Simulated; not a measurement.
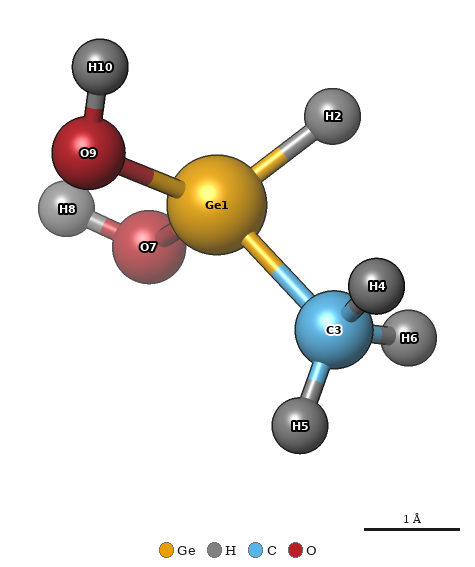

CH6GeO2, before the relaxation. A ball-and-stick model, seen from a free direction.

The run was meant to prepare an end point of a later path (reaction) calculation, from a guessed geometry; whether the relaxed structure still is that end point isn't judged here.

Level of theory: RKS B3LYP-D4/def2-SVP.

The input:
```yaml
crystal:
  periodic: [false, false, false]
  atoms:
    - { symbol: Ge, position_ang: [0.096947, -0.032061, 0.264067] }
    - { symbol: H, position_ang: [0.260489, -0.203213, 1.779542] }
    - { symbol: C, position_ang: [2.030685, 0.028431, 0.224675] }
    - { symbol: H, position_ang: [2.367531, -0.906928, 0.697964] }
    - { symbol: H, position_ang: [2.555604, 0.157985, -0.734187] }
    - { symbol: H, position_ang: [2.297638, 0.864918, 0.88895] }
    - { symbol: O, position_ang: [-0.681573, 1.468022, -0.283179] }
    - { symbol: H, position_ang: [-1.557613, 1.295767, -0.654392] }
    - { symbol: O, position_ang: [-0.737951, -1.368186, -0.575598] }
    - { symbol: H, position_ang: [-1.128757, -2.001136, 0.040757] }
basis:
  gaussian: { orbitals: def2-SVP }
hamiltonian:
  xc: b3lyp
  dispersion: d4
relax:
  f_tol: 0.03
  max_steps: 50
```

Command:
```bash
dft run input.yaml --threads 2 --pin off --max-ram 3072MiB --backend cpu --events-out ev --progress --plain --runs-dir out
```

**Where does the relaxation end?**

H2 moves most after the best rigid fit: 0.65 Å. By element the largest moves are H 0.65 Å, O 0.41 Å, Ge 0.18 Å, C 0.04 Å. Some distances before and after: Ge1–H2 1.534 → 1.551 Å, Ge1–O7 1.776 → 1.788 Å, Ge1–O9 1.785 → 1.790 Å. Among the angles between lasting bonds that change: H2–Ge1–C3 85.2° → 116.5°, C3–Ge1–O9 118.8° → 107.0°, Ge1–C3–H5 119.9° → 108.7°. Among other motions, groups turn about Ge1–O7 by about 35°, Ge1–O9 by about 35°. After 9 accepted moves (12 points after the start) the energy has fallen by 47.7 kJ/mol. The largest force component goes from 1.3 to 0.016 eV/Å. The line search rejected the trial steps at points 4, 7, 11 of the run, counted from 0. The forces were under the threshold at step 10 (counted from 0), but the run went on from there.

Step by step:

| step | E − E(0), kJ/mol | largest force component, eV/Å | note |
| --- | --- | --- | --- |
| 0 | 0.00 | 1.3182 |  |
| 1 | -26.18 | 0.6259 |  |
| 2 | -38.69 | 0.3461 |  |
| 3 | -44.01 | 0.6676 |  |
| 4 | -40.61 | 1.5066 | rejected |
| 5 | -46.91 | 0.1972 |  |
| 6 | -47.17 | 0.3410 |  |
| 7 | -46.92 | 0.1687 | rejected |
| 8 | -47.55 | 0.0405 |  |
| 9 | -47.61 | 0.0537 |  |
| 10 | -47.70 | 0.0062 |  |
| 11 | -46.10 | 1.1443 | rejected |
| 12 | -47.71 | 0.0161 |  |

Final geometry:

```xyz
10

Ge    0.1454   -0.0925    0.4293
H    -0.3834   -0.2115    1.8828
C     2.0644    0.0422    0.2183
H     2.5676   -0.7898    0.7318
H     2.3049    0.0005   -0.8541
H     2.4261    0.9960    0.6289
O    -0.5191    1.3841   -0.3293
H    -1.4832    1.4003   -0.3767
O    -0.3814   -1.5405   -0.4818
H    -1.2383   -1.8852   -0.2005
```

After the run, drawn alike:

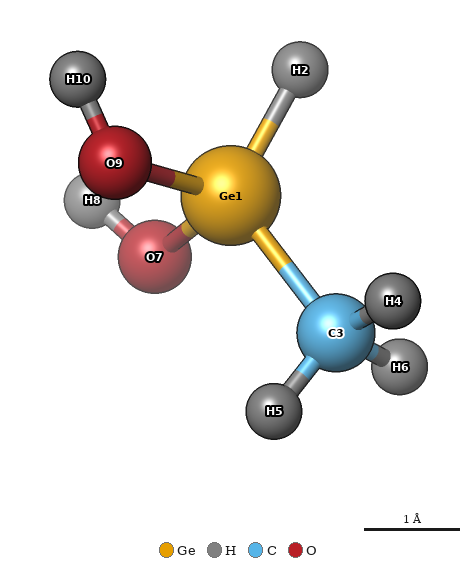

A run of the B3LYP-D4/def2-SVP relaxation behind this (10 atoms in its input) took 39 s of wall time on 2 threads of Arm Neoverse V1, with a peak memory of 0.23 GiB. The host was shared, and the program was a development build.
